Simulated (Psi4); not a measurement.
## CH₄AlCl: single-point calculation

The run: single-point calculation of CH₄AlCl. Method and program: r2SCAN/def2-TZVP, RKS (Psi4 1.11).

The geometry comes from this level: PBE0-D4/def2-TZVP.

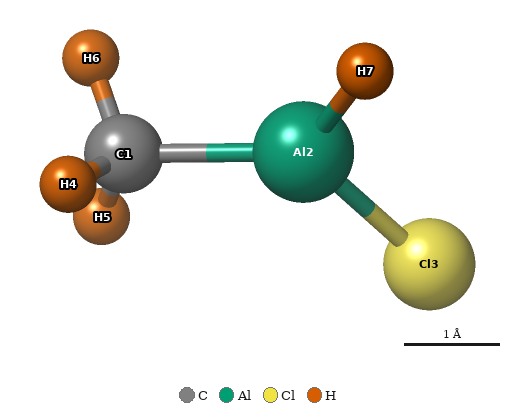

The structure as given in the input (ball-and-stick view, seen at a tilt; atoms are numbered from 1 in the order of the input). Sticks mark near contacts. Bond lengths as drawn: Al–C 1.94 Å, Al–Cl 2.10 Å, Al–H 1.58 Å and C–H 1.09 to 1.10 Å.

### Key numbers

| quantity | value |
| --- | --- |
| outcome | converged |
| total energy | −743.164333 hartree |
| basis functions | 129 |
| HOMO | −7.22 eV |
| LUMO | −1.54 eV |
| dipole moment | 1.82 D |
| hardware | 1 thread of Intel Xeon (Sapphire Rapids), 16 GiB of memory available, shared host |
| wall time | 11 s |
| peak memory | 1.3 GiB |

### The input (ch4alcl.py)
```python
import psi4

psi4.set_memory('1600 MB')
psi4.set_num_threads(1)
psi4.set_output_file('run.log', False)

mol = psi4.geometry("""
0 1
C     -0.712200     0.523000    -0.285500
Al     0.857100    -0.506700     0.197600
Cl     0.695700    -2.008100     1.663900
H     -0.538800     1.590300    -0.112400
H     -1.598400     0.225700     0.277700
H     -0.932100     0.413800    -1.352500
H      2.289900    -0.306000    -0.434600
units angstrom
symmetry c1
""")

psi4.set_options({
    'basis': 'def2-TZVP',
    'reference': 'rks',
    'scf_type': 'df',
    'scf_initial_accelerator': 'none',
})

e_tot = psi4.energy("r2scan", molecule=mol)
print('E =', round(e_tot, 9))
```

Launched with:
```bash
python ch4alcl.py
```

### What the program printed
```
h
    h
    h

    -----------------------------------------------------------------------

    Memory:     1.5 GiB
    Threads:    1
                ecpint, einsums, f̶o̶r̶t̶e̶, gauxc, gcp, g̶d̶m̶a̶, geometric, g̶p̶u̶_̶d̶f̶c̶c̶,
                i̶n̶t̶e̶g̶r̶a̶t̶o̶r̶x̶x̶, i̶p̶i̶, libefp, m̶d̶i̶, m̶p̶2̶d̶, m̶r̶c̶c̶, ooo,
                o̶p̶e̶n̶f̶e̶r̶m̶i̶o̶n̶p̶s̶i̶4̶, pcmsolver, p̶s̶i̶4̶f̶o̶c̶k̶c̶i̶, p̶s̶i̶x̶a̶s̶,
                p̶y̶e̶i̶n̶s̶u̶m̶s̶, r̶e̶s̶p̶, s̶i̶m̶i̶n̶t̶, s̶n̶s̶m̶p̶2̶,
                v̶2̶r̶d̶m̶_̶c̶a̶s̶s̶c̶f̶

   => Loading Basis Set <=

    Name: DEF2-TZVP
    Role: ORBITAL
    Keyword: BASIS

         ---------------------------------------------------------
                                   SCF
                              RKS Reference
                        1 Threads,   1525 MiB Core
         ---------------------------------------------------------

  ==> Geometry <==

    Molecular point group: c1
    Full point group: C1

    Geometry (in Angstrom), charge = 0, multiplicity = 1:

       Center              X                  Y                   Z               Mass
    ------------   -----------------  -----------------  -----------------  -----------------
         C           -1.201055883981     1.493454007160    -1.035108457430    12.000000000000
         AL           0.368244116019     0.463754007160    -0.552008457430    26.981538530000
         CL           0.206844116019    -1.037645992840     0.914291542570    34.968852682000
         H           -1.027655883981     2.560754007160    -0.862008457430     1.007825032230
         H           -2.087255883981     1.196154007160    -0.471908457430     1.007825032230
         H           -1.420955883981     1.384254007160    -2.102108457430     1.007825032230
         H            1.801044116019     0.664454007160    -1.184208457430     1.007825032230

  Running in c1 symmetry.

  Rotational constants: A =      0.67870  B =      0.11411  C =      0.09947 [cm^-1]
  Rotational constants: A =  20347.01131  B =   3420.88753  C =   2982.10546 [MHz]
  Nuclear repulsion =  125.578319224039163

  Charge       = 0
  Multiplicity = 1
  Electrons    = 40
  Nalpha       = 20
  Nbeta        = 20

  ==> Algorithm <==

  SCF Algorithm Type is DF.
  DIIS enabled.
  MOM disabled.
  Fractional occupation disabled.
  Guess Type is SAD.
  Energy threshold   = 1.00e-06
  Density threshold  = 1.00e-06
  Integral threshold = 1.00e-12

  ==> Primary Basis <==

  Basis Set: DEF2-TZVP
    Blend: DEF2-TZVP
    Number of shells: 53
    Number of basis functions: 129
    Number of Cartesian functions: 144
    Spherical Harmonics?: true
    Max angular momentum: 3

  ==> DFT Potential <==

   => LibXC <=

    Version 7.1.2

   => Composite Functional: R2SCAN <=

    r2SCAN Meta-GGA XC Functional  (0.1021/acs.jpclett.0c02405)

    Deriv               =              1
    GGA                 =           TRUE
    Meta                =           TRUE

    Exchange Hybrid     =          FALSE
    MP2 Hybrid          =          FALSE

   => Exchange Functionals <=

    1.0000   XC_MGGA_X_R2SCAN

   => Correlation Functionals <=

    1.0000   XC_MGGA_C_R2SCAN

   => LibXC Density Thresholds  <==

    XC_MGGA_C_R2SCAN:  1.00E-15
    XC_MGGA_X_R2SCAN:  1.00E-11

   => Molecular Quadrature <=

    Radial Scheme          =       TREUTLER
    Pruning Scheme         =           NONE
    Nuclear Scheme         =       TREUTLER

    Blocking Scheme        =         OCTREE
    BS radius alpha        =              1
    Pruning alpha          =              1
    Radial Points          =             75
    Spherical Points       =            302
    Total Points           =         151827
    Total Blocks           =           1198
    Max Points             =            256
    Max Functions          =            125
    Weights Tolerance      =       1.00E-15

   => Loading Basis Set <=

    Name: (DEF2-TZVP AUX)
    Role: JKFIT
    Keyword: DF_BASIS_SCF

  ==> Integral Setup <==

  DFHelper Memory: AOs need 0.053 GiB; user supplied 0.057 GiB.
  SCF_SUBTYPE=INCORE selected. In-core MEM_DF algorithm will be used.
  Using in-core AOs.

  ==> MemDFJK: Density-Fitted J/K Matrices <==

    J tasked:                   Yes
    K tasked:                    No
    wK tasked:                   No
    Memory [MiB]:                58
    Algorithm:                 Core
    Schwarz Cutoff:           1E-12
    Mask sparsity (%):       3.0407
    Fitting Condition:        1E-10

   => Auxiliary Basis Set <=

  Basis Set: (DEF2-TZVP AUX)
    Blend: DEF2-UNIVERSAL-JKFIT
    Number of shells: 125
    Number of basis functions: 403
    Number of Cartesian functions: 479
    Spherical Harmonics?: true
    Max angular momentum: 4

  Cached 100.0% of DFT collocation blocks in 1.060 [GiB].

  Minimum eigenvalue in the overlap matrix is 1.6618844625E-03.
  Reciprocal condition number of the overlap matrix is 2.3827177713E-04.
    Using symmetric orthogonalization.

  ==> Pre-Iterations <==

  SCF Guess: Superposition of Atomic Densities via on-the-fly atomic UHF (no occupation information).

   -------------------------
    Irrep   Nso     Nmo
   -------------------------
     A        129     129
   -------------------------
    Total     129     129
   -------------------------

  ==> Iterations <==

                           Total Energy        Delta E     RMS |[F,P]|

   @DF-RKS iter SAD:  -742.59041505275525   -7.42590e+02   0.00000e+00
   @DF-RKS iter   1:  -742.77912617460356   -1.88711e-01   7.08264e-03 DIIS
   @DF-RKS iter   2:  -742.44570308797540    3.33423e-01   8.03471e-03 DIIS
   @DF-RKS iter   3:  -743.14588343047683   -7.00180e-01   1.33220e-03 DIIS
   @DF-RKS iter   4:  -743.16300442697514   -1.71210e-02   4.36821e-04 DIIS
   @DF-RKS iter   5:  -743.16419958442066   -1.19516e-03   1.23309e-04 DIIS
   @DF-RKS iter   6:  -743.16431965688025   -1.20072e-04   3.73622e-05 DIIS
   @DF-RKS iter   7:  -743.16433222296018   -1.25661e-05   1.07149e-05 DIIS
   @DF-RKS iter   8:  -743.16433332539100   -1.10243e-06   8.56589e-07 DIIS
   @DF-RKS iter   9:  -743.16433333383839   -8.44739e-09   3.05214e-07 DIIS
  Energy and wave function converged.

  ==> Post-Iterations <==

   Electrons on quadrature grid:
      Ntotal   =   40.0000132224 ; deviation = 1.322e-05

    Orbital Energies [Eh]
    ---------------------

    Doubly Occupied:

       1A   -101.168248     2A    -55.769014     3A    -10.017999
       4A     -9.345739     5A     -7.085320     6A     -7.083165
       7A     -7.081989     8A     -4.079770     9A     -2.623124
      10A     -2.615609    11A     -2.611844    12A     -0.765424
      13A     -0.658788    14A     -0.393421    15A     -0.378404
      16A     -0.376541    17A     -0.316046    18A     -0.306102
      19A     -0.304887    20A     -0.265476

    Virtual:

      21A     -0.056737    22A     -0.004542    23A      0.032136
      24A      0.084170    25A      0.093560    26A      0.106974
      27A      0.116834    28A      0.139564    29A      0.162284
      30A      0.175025    31A      0.178909    32A      0.211354
      33A      0.215336    34A      0.220544    35A      0.250869
      36A      0.265229    37A      0.279149    38A      0.312113
      39A      0.339050    40A      0.385050    41A      0.407301
      42A      0.425576    43A      0.434044    44A      0.451708
      45A      0.482162    46A      0.482355    47A      0.504258
      48A      0.528790    49A      0.547788    50A      0.551148
      51A      0.575055    52A      0.640491    53A      0.686357
      54A      0.721672    55A      0.764173    56A      0.775388
      57A      0.784291    58A      0.787651    59A      0.851354
      60A      0.892626    61A      0.900473    62A      0.950846
      63A      0.951734    64A      0.996845    65A      1.034603
      66A      1.075638    67A      1.085418    68A      1.142417
      69A      1.184860    70A      1.199981    71A      1.531538
      72A      1.537558    73A      1.593919    74A      1.594853
      75A      1.781278    76A      1.792476    77A      1.797366
      78A      1.841018    79A      1.860291    80A      1.888959
      81A      1.903506    82A      1.932665    83A      1.954009
      84A      1.987313    85A      2.035723    86A      2.083180
      87A      2.096978    88A      2.106873    89A      2.121645
      90A      2.125991    91A      2.137463    92A      2.175766
      93A      2.239554    94A      2.290178    95A      2.308675
      96A      2.314716    97A      2.317111    98A      2.405294
      99A      2.415474   100A      2.476830   101A      2.485374
     102A      2.521027   103A      2.640644   104A      2.655974
     105A      2.697734   106A      2.803821   107A      2.928733
     108A      2.974728   109A      3.180407   110A      3.229902
     111A      3.257170   112A      3.322330   113A      3.398436
     114A      3.412260   115A      3.613468   116A      3.631386
     117A      3.659218   118A      4.337441   119A      4.346256
     120A      4.467453   121A      7.738705   122A      9.204360
     123A      9.363800   124A      9.546592   125A     10.776259
     126A     10.821895   127A     11.049947   128A     22.183937
     129A     24.910213

    Final Occupation by Irrep:
              A
    DOCC [    20 ]
    NA   [    20 ]
    NB   [    20 ]

  @DF-RKS Final Energy:  -743.16433333383839

   => Energetics <=

    Nuclear Repulsion Energy =            125.5783192240391628
    One-Electron Energy =               -1276.6954035796211429
    Two-Electron Energy =                 461.7632120874080783
    DFT Exchange-Correlation Energy =     -53.8104610656645761
    Empirical Dispersion Energy =           0.0000000000000000
    VV10 Nonlocal Energy =                  0.0000000000000000
    Total Energy =                       -743.1643333338383854

Computation Completed

Properties will be evaluated at   0.000000,   0.000000,   0.000000 [a0]

Properties computed using the SCF density matrix

 Multipole Moments:

 ------------------------------------------------------------------------------------
     Multipole            Electronic (a.u.)      Nuclear  (a.u.)        Total (a.u.)
 ------------------------------------------------------------------------------------

 L = 1.  Multiply by 2.5417464519 to convert [e a0] to [Debye]
 Dipole X            :          2.8578568           -3.0946823           -0.2368256
 Dipole Y            :         -5.4370948            5.9623888            0.5252940
 Dipole Z            :          4.2335392           -4.6563575           -0.4228184
 Magnitude           :                                                    0.7146996

 ------------------------------------------------------------------------------------

	total time  =          9 seconds =       0.15 minutes
```

### Standard output
```
E = -743.164333334
```

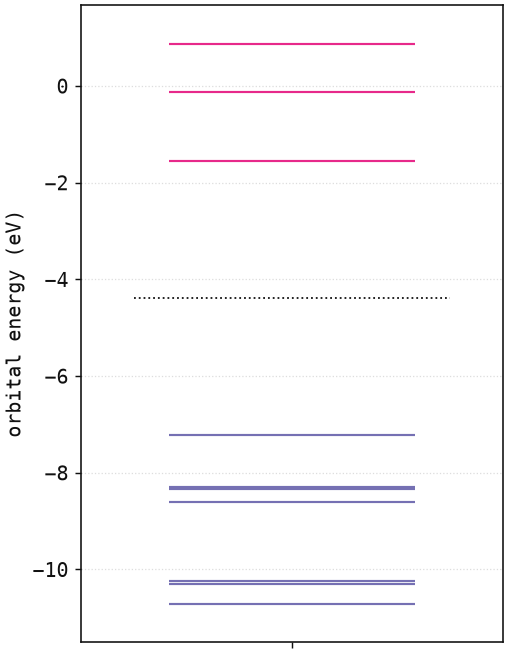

Orbital energies near the frontier; the dotted line parts filled from empty levels, and levels within 0.02 eV of each other stand side by side. Highest filled −7.22 eV, lowest empty −1.54 eV, 5.68 eV apart.
